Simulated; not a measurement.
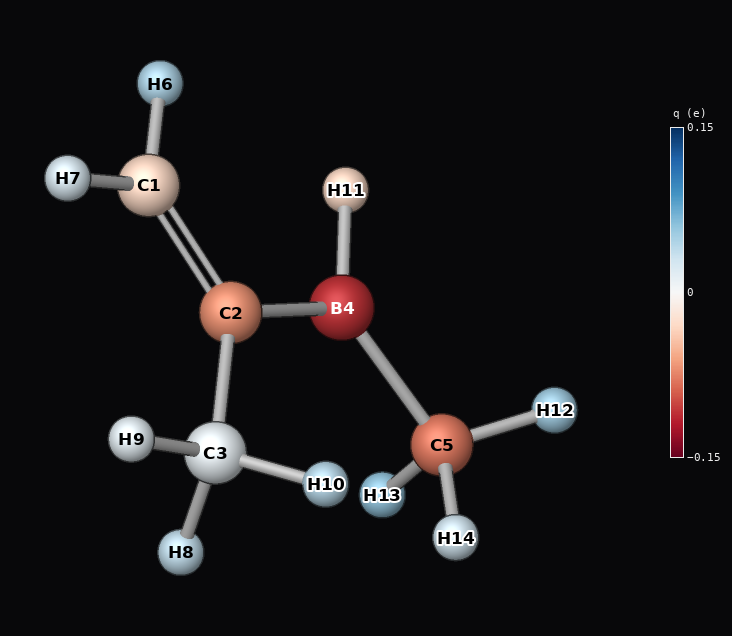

Atoms are coloured by their Mulliken charges. The computed structure is the end point of a PBE-D4/def2-SVP optimisation. No frequency run is at hand to confirm it as a minimum. Level of theory: RKS PBE-D4/def2-SVP.

List the Mulliken charges.

```csv
atom,value (e)
C1,−0.03
C2,−0.07
C3,0.01
B4,−0.11
C5,−0.08
H6,0.05
H7,0.02
H8,0.04
H9,0.01
H10,0.04
H11,−0.03
H12,0.05
H13,0.06
H14,0.03
```

Mulliken values depend strongly on the basis set and can even reverse the polarity of a bond.

The run behind this (14 atoms in its input) needed 20 s (wall time) on 4 threads of Arm Neoverse V2. The host was shared, so the time is rough. The program was a development build.
